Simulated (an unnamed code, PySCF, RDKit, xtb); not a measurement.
**BSiNH3BrCl+: a search for the lowest isomer**

Only the formula BSiNH3BrCl+ is given (charge +1). Aim: find the structure of lowest free energy at 298.15 K, then its properties.

Plan: many cheap relaxations first (GFN2-xTB), then density-functional screening, relaxation at r2SCAN-D4/def2-SVP, vibrations and a final energy. The numbers are computed, not measured.

7 further runs of the same task are left out: 7 set aside as unsound or not needed.

## (1) Drawing up candidates

All bonding patterns within simple valence rules are listed by program: one Lewis structure each, at most two rings and one unusual centre or charged pair. O–O, O–halogen and N–halogen bonds and N–N–N chains are not drawn. That gives 58 candidates.

c012 [NH3+][Si]B(Cl)Br (triplet); c061 [NH3+]/[Si](Br)=B/Cl; c082 [NH2+]=[SiH]B(Cl)Br; c101 [NH3+]B(Cl)[Si]Br (triplet); c122 Cl[BH2-]/[NH+]=[Si+]/Br; c124 [NH3+]/B=[Si](\Cl)Br; c129 Cl[Si+]1[NH2+][B@@H-]1Br; c149 [NH2+]=[Si](Cl)BBr; c179 ClB1[NH2+][Si@@H]1Br; c195 B=[NH+][Si@H](Cl)Br; c196 Cl[B+][NH2+][SiH-]Br; c211 Cl[SiH-][NH2+][B+]Br; c247 [SiH][NH2+]B(Cl)Br; c255 [B][NH2+][Si@H](Cl)Br (triplet); c266 Cl[Si][NH2+]BBr (triplet); c270 Cl[Si][NH2+]BBr; c319 [NH3+][Si]B(Cl)Br; c330 [BH+][Si@](N)(Cl)Br; c337 Cl[B@@H-]1[NH2+][Si+]1Br; c373 [SiH][NH2+]B(Cl)Br (triplet); c422 B/[NH+]=[Si](\Cl)Br; c425 NB[Si+](Cl)Br; c431 [NH3+]B(Br)[Si]Cl; c434 [B][NH2+][Si@H](Cl)Br; c491 Cl/B=[NH+]\[SiH2]Br; c492 ClB/[NH+]=[SiH]/Br; c495 [SiH+]=[NH+][B@H-](Cl)Br; c504 [NH2+]=[Si](Br)BCl; c535 Cl/[SiH]=[NH+]/BBr; c548 [NH2+]=[Si+][B@H-](Cl)Br; c549 N[Si@H](Cl)[B+]Br; c563 ClB[NH2+][Si]Br (triplet); c596 Cl/B=[NH+]/[SiH2]Br; c608 Cl[SiH2]/[NH+]=B\Br; c623 [BH+][NH2+][Si-](Cl)Br; c640 Cl[Si@@H]1[NH2+]B1Br; c715 [SiH2]=[NH+]B(Cl)Br; c718 Cl[Si@]1(Br)B[NH2+]1; c726 [NH3+]/[Si](Cl)=B/Br; c738 B/[NH+]=[Si](/Cl)Br; and 18 more.

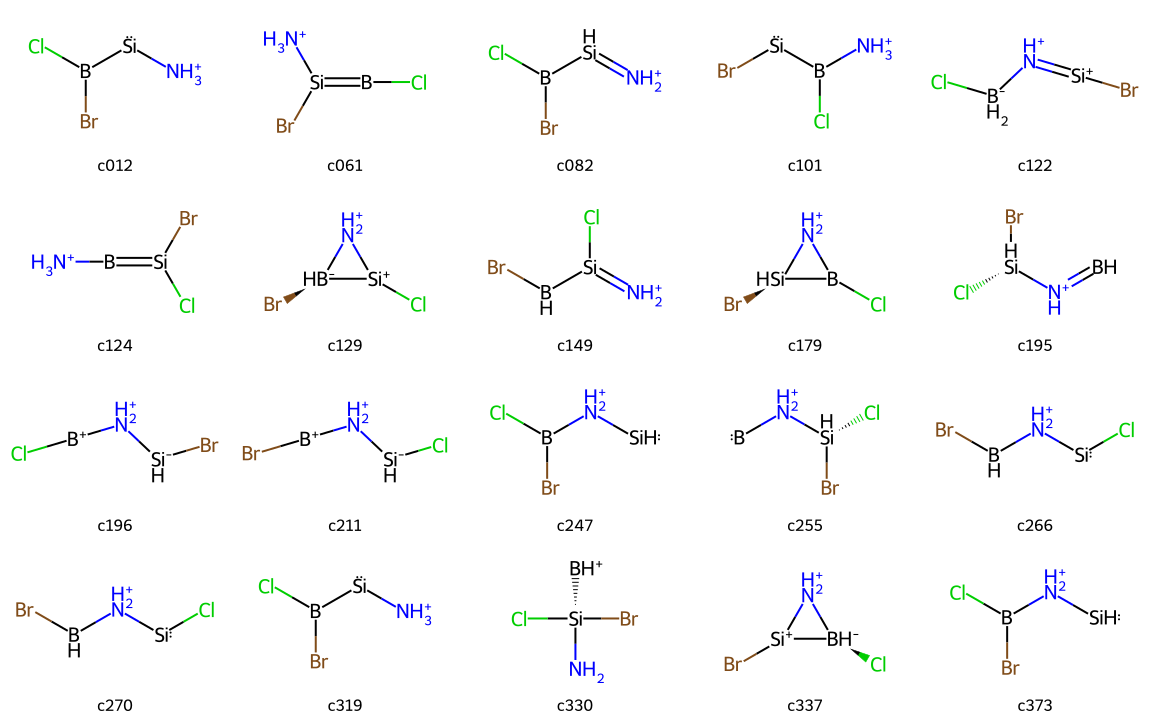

Structural formulas of the candidates (the first 20).

Candidates are built by distance geometry, with a force field where one applies, in up to four conformers (letters a to d). 4 starts with atoms placed at random are added, to find patterns that the rules miss.

## (2) Cheap relaxation of all starts

All 107 starts are relaxed the same way. One of them, c758a (enumerated, embedded by distance geometry and UFF), in full:

Input file start.xyz:

```xyz
8
c758a
B     -2.443057     0.438667    -1.397133
Br    -1.849527     2.230323     1.340876
Cl     0.048127    -0.532554     0.290693
N      0.019616     2.152282    -1.408258
Si    -1.054577     1.071274    -0.409092
H      0.391578     1.624492    -2.203971
H      0.797367     2.503070    -0.838017
H     -0.469909     2.967579    -1.731073
```

Run with:

```console
xtb start.xyz --gfn 2 --opt --chrg 1
```

What it wrote, cut to the lines that bear on the results:

```text
* xtb version 6.7.1
[...]
          :  # basis functions                  41          :
[...]
          :  # electrons                        28          :
[...]
          :  Hamiltonian                  GFN2-xTB          :
[...]
          :  net charge                          1          :
          :  unpaired electrons                  0          :
[...]
   *** convergence criteria satisfied after 18 iterations ***
[...]
   *** GEOMETRY OPTIMIZATION CONVERGED AFTER 37 ITERATIONS ***
[...]
   *** convergence criteria satisfied after 3 iterations ***
[...]
         ::                     SUMMARY                     ::
         :::::::::::::::::::::::::::::::::::::::::::::::::::::
         :: total energy             -15.615863294713 Eh    ::
         :: gradient norm              0.000878574130 Eh/a0 ::
         :: HOMO-LUMO gap              0.979533651337 eV    ::
         ::.................................................::
         :: SCC energy               -15.712838967852 Eh    ::
         :: -> isotropic ES            0.117523428445 Eh    ::
         :: -> anisotropic ES         -0.010781234889 Eh    ::
         :: -> anisotropic XC         -0.017285409372 Eh    ::
         :: -> dispersion             -0.005857295623 Eh    ::
         :: repulsion energy           0.096975673139 Eh    ::
         :: add. restraining           0.000000000000 Eh    ::
         :: total charge               1.000000000000 e     ::
         :::::::::::::::::::::::::::::::::::::::::::::::::::::
[...]
        14        2.0000           -0.5060649             -13.7707 (HOMO)
        15                         -0.4700677             -12.7912 (LUMO)
[...]
          | TOTAL ENERGY              -15.615863294713 Eh   |
          | GRADIENT NORM               0.000878574130 Eh/α |
          | HOMO-LUMO GAP               0.979533651337 eV   |
           -------------------------------------------------
[...]
```

## (3) What the search left

107 of the 107 relaxations converged; 27 ended on a minimum already found. 80 distinct structures remain, the lowest 22 here:

```csv
label,start,SMILES after,spin,energy (kcal/mol),note
c749b,drawn,Cl/[SiH]=[NH+]\BBr,singlet,0.0,
c535b,drawn,Cl/[SiH]=[NH+]/BBr,singlet,0.1,
c749a,drawn,Cl/[SiH]=[NH+]\BBr,singlet,1.6,
c535a,drawn,Cl/[SiH]=[NH+]/BBr,singlet,1.9,
c492b,drawn,ClB/[NH+]=[SiH]/Br,singlet,9.4,
c422a,drawn,B/[NH+]=[Si](\Cl)Br,singlet,10.7,
c491a,drawn,Cl/B=[NH+]\[SiH2]Br,singlet,11.0,
c492a,drawn,ClB/[NH+]=[SiH]/Br,singlet,11.1,
c738a,drawn,B/[NH+]=[Si](/Cl)Br,singlet,11.2,
c982a,drawn,ClB/[NH+]=[SiH]\Br,singlet,11.2,
c982b,drawn,ClB/[NH+]=[SiH]\Br,singlet,11.5,
c596b,drawn,Cl/B=[NH+]/[SiH2]Br,singlet,11.8,
c491b,drawn,Cl/B=[NH+]\[SiH2]Br,singlet,11.9,
c715b,drawn,[SiH2]=[NH+]B(Cl)Br,singlet,12.1,
c425b,drawn,NB[Si+](Cl)Br,singlet,12.3,
c623a,drawn,NB[Si+](Cl)Br,singlet,12.5,bonds changed
c718a,drawn,NB[Si+](Cl)Br,singlet,12.5,bonds changed
c941a,drawn,Cl[SiH2]/[NH+]=B/Br,singlet,13.3,
c715a,drawn,[SiH2]=[NH+]B(Cl)Br,singlet,13.7,
c941b,drawn,Cl[SiH2]/[NH+]=B/Br,singlet,13.8,
c608b,drawn,Cl[SiH2]/[NH+]=B\Br,singlet,14.1,
c803b,drawn,NB(Br)[SiH+]Cl,singlet,18.8,
```

GFN2-xTB has no spin polarisation, so it can't rank spin states and is rough for open shells.

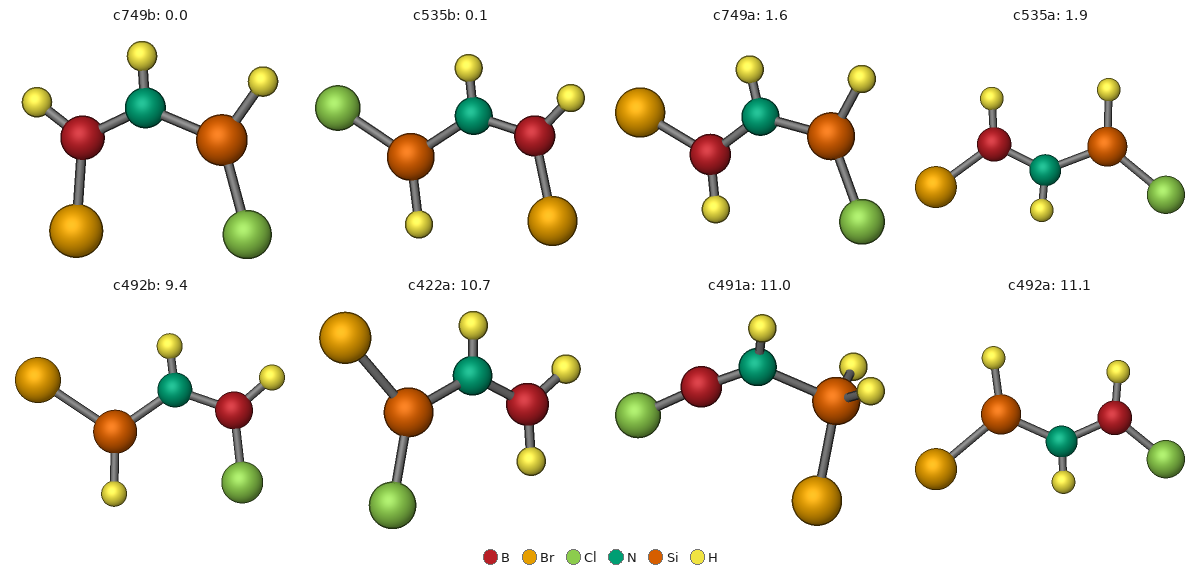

The 8 lowest minima that did not fall apart, with their GFN2-xTB energies in kcal/mol.

## (4) Screening with a density functional

A choice of the minima (the low ones first, few conformers of a pattern, up to a cap) and the lowest that fell apart get a single point at r2SCAN-D4/def2-SVP on the tight-binding geometry, and one at HF/STO-3G for comparison. The lowest singlets are also tried as triplets at the same geometry (label ending in t). Within 25 kcal/mol but not screened, among others: c718a, c941a, c715a, c941b, c608b, c803b, c803a, c211a, c876a, c195a and 3 more. The first, c749b:

Input file input.yaml:

```yaml
crystal:
  periodic: [false, false, false]
  atoms:
    - {symbol: B, position_ang: [-0.875567, 1.709961, -1.252569]}
    - {symbol: Br, position_ang: [-2.500513, 1.699682, -2.128334]}
    - {symbol: Cl, position_ang: [-3.367936, -0.961162, 0.120352]}
    - {symbol: N, position_ang: [-0.629425, 0.758901, -0.184476]}
    - {symbol: Si, position_ang: [-1.553900, -0.473919, 0.545826]}
    - {symbol: H, position_ang: [-0.688335, -1.066327, 1.542194]}
    - {symbol: H, position_ang: [0.309774, 0.867479, 0.201148]}
    - {symbol: H, position_ang: [-0.036626, 2.466874, -1.541936]}
basis:
  gaussian:
    orbitals: def2-SVP
total_charge: 1
hamiltonian:
  xc: r2scan
  dispersion: d4
scf:
  lower_state_search: "off"
output: {orbitals: {seedname: orbitals}}
```

Run with:

```console
dft run input.yaml --threads 2 --pin off --max-ram 4350MiB --events-out events.jsonl --progress --plain --runs-dir runs
```

What it wrote, cut to the lines that bear on the results:

```text
Warning: RAYON_NUM_THREADS=2 ignored (pool sized by the plan → 2); use --threads N
Functional definition: r2SCAN
  name "r2SCAN"
[...]
1236 factors; their error is unknown
[...]
mean field -92637.44949604 eV, -3404.3634770610 hartree, gradient 4.8e-6 eV, S^2 0.000000; 0 other end points of the search recorded, 0 dependent functions left out
reference -92637.44950507 eV, -3404.3634773929 hartree; 40, 40 occupied and 71, 71 virtual orbitals, 1236 factors
Total energy: -92637.50692958 eV, -3404.3655877045 hartree
Checks for a lower state left out: stability, starts, cluster_reference, orbital_swaps, neighbouring_geometries, increment
```

Run time: 1.1 s. Hardware: 2 threads of Intel Xeon 6975P-C (Granite Rapids), shared host.

Relative energies in kcal/mol, each column from its lowest structure that stays in one piece:

| label | SMILES | spin | GFN2-xTB | HF/STO-3G | r2SCAN-D4/def2-SVP |
| --- | --- | --- | --- | --- | --- |
| c492a | ClB/[NH+]=[SiH]/Br | singlet | 11.1 | 0.5 | 0.0 |
| c982a | ClB/[NH+]=[SiH]\Br | singlet | 11.2 | 0.7 | 0.2 |
| c492b | ClB/[NH+]=[SiH]/Br | singlet | 9.4 | 0.0 | 1.0 |
| c982b | ClB/[NH+]=[SiH]\Br | singlet | 11.5 | 1.7 | 1.9 |
| c425b | NB[Si+](Cl)Br | singlet | 12.3 | 7.5 | 2.4 |
| c491a | Cl/B=[NH+]\[SiH2]Br | singlet | 11.0 | 16.1 | 3.2 |
| c623a | NB[Si+](Cl)Br | singlet | 12.5 | 8.1 | 3.3 |
| c596b | Cl/B=[NH+]/[SiH2]Br | singlet | 11.8 | 15.4 | 3.4 |
| c738a | B/[NH+]=[Si](/Cl)Br | singlet | 11.2 | 7.8 | 4.6 |
| c491b | Cl/B=[NH+]\[SiH2]Br | singlet | 11.9 | 16.3 | 4.7 |
| c535a | Cl/[SiH]=[NH+]/BBr | singlet | 1.9 | 6.6 | 5.2 |
| c535b | Cl/[SiH]=[NH+]/BBr | singlet | 0.1 | 6.9 | 5.5 |
| c715b | [SiH2]=[NH+]B(Cl)Br | singlet | 12.1 | 1.7 | 5.5 |
| c422a | B/[NH+]=[Si](\Cl)Br | singlet | 10.7 | 10.2 | 6.1 |
| c749a | Cl/[SiH]=[NH+]\BBr | singlet | 1.6 | 8.5 | 6.3 |
| c749b | Cl/[SiH]=[NH+]\BBr | singlet | 0.0 | 12.0 | 8.4 |
| c492at | ClB/[NH+]=[SiH]/Br | triplet | – | – | 94.9 |
| c817b | BBr.[NH+]#[Si]Cl | singlet | 30.8 | 159.0 | 119.5 |

Measured from c492a, GFN2-xTB misplaces c749b by 19 kcal/mol against r2SCAN-D4/def2-SVP, so minima dropped on its energies alone could hide the lowest isomer.

## (5) A second chance for lost patterns

Some ordinary bonding patterns rearranged or fell apart under GFN2-xTB. Their starts are relaxed at r2SCAN-D4/def2-SVP instead (label ending in r). The first, c124ar:

Input file input.yaml:

```yaml
crystal:
  periodic: [false, false, false]
  atoms:
    - symbol: B
      position_ang: [0.097362, -1.763199, 0.486073]
    - symbol: Br
      position_ang: [0.217327, 0.140521, 3.381737]
    - symbol: Cl
      position_ang: [-3.009307, -1.149628, 2.106939]
    - symbol: N
      position_ang: [0.371472, -2.178520, -1.100100]
    - symbol: Si
      position_ang: [-0.935227, -1.281234, 2.055186]
    - symbol: H
      position_ang: [0.488692, -1.403162, -1.731645]
    - symbol: H
      position_ang: [-0.355121, -2.836491, -1.440665]
    - symbol: H
      position_ang: [1.260827, -2.671149, -0.891970]
basis:
  gaussian: {orbitals: def2-SVP}
relax: {f_tol: 0.01}
total_charge: 1
scf: {lower_state_search: off}
output: {orbitals: {seedname: orbitals}}
hamiltonian: {xc: {name: r2SCAN}, dispersion: d4}
```

Run with:

```console
dft run input.yaml --threads 2 --pin off --max-ram 4350MiB --events-out events.jsonl --progress --plain --runs-dir runs
```

What it wrote, cut to the lines that bear on the results:

```text
Warning: RAYON_NUM_THREADS=2 ignored (pool sized by the plan → 2); use --threads N
[...]
[... 2 set-up lines as earlier in the session ...]
[...]
1236 factors; their error is unknown
[...]
mean field -92633.92399599 eV, -3404.2339173236 hartree, gradient 6.6e-6 eV, S^2 0.000000; 0 other end points of the search recorded, 0 dependent functions left out
[...]
reference -92633.92400484 eV, -3404.2339176488 hartree; 40, 40 occupied and 71, 71 virtual orbitals, 1236 factors
[...]
Atom 4 at    -0.950815    -1.319727     1.866242 Å, force     0.002046    -0.005212    -0.009381 eV/Å
Atom 5 at     0.536156    -1.629645    -1.851750 Å, force     0.001555     0.002168    -0.002921 eV/Å
Atom 6 at    -0.173960    -2.966562    -1.152677 Å, force    -0.003122    -0.004877     0.000139 eV/Å
Atom 7 at     1.275657    -2.426752    -0.593654 Å, force     0.005435    -0.001185     0.002971 eV/Å
Dipole moment:     0.787968    -1.210281    -2.269484 e Å
Checks for a lower state left out: stability, starts, cluster_reference, orbital_swaps, neighbouring_geometries, increment
```

Run time: 36 s. Hardware: 2 threads of Intel Xeon 6975P-C (Granite Rapids), shared host.

Energies at r2SCAN-D4/def2-SVP after that relaxation, from the lowest structure of the screen (which was not relaxed at this level):

```
 label                      SMILES     spin  energy (kcal/mol)
c124ar        [NH3+]/B=[Si](\Cl)Br  singlet               63.9
c816ar  [NH3][B]1([Cl])[Si][Br]1 ‡  singlet               25.7
c876ar           NB1[Br+][Si@H]1Cl  singlet                3.1
```

‡ marks the bonded skeleton alone, with all bonds drawn single: no Lewis structure was assigned that passes a check against the bond lengths.

[end of part 1 of 3]
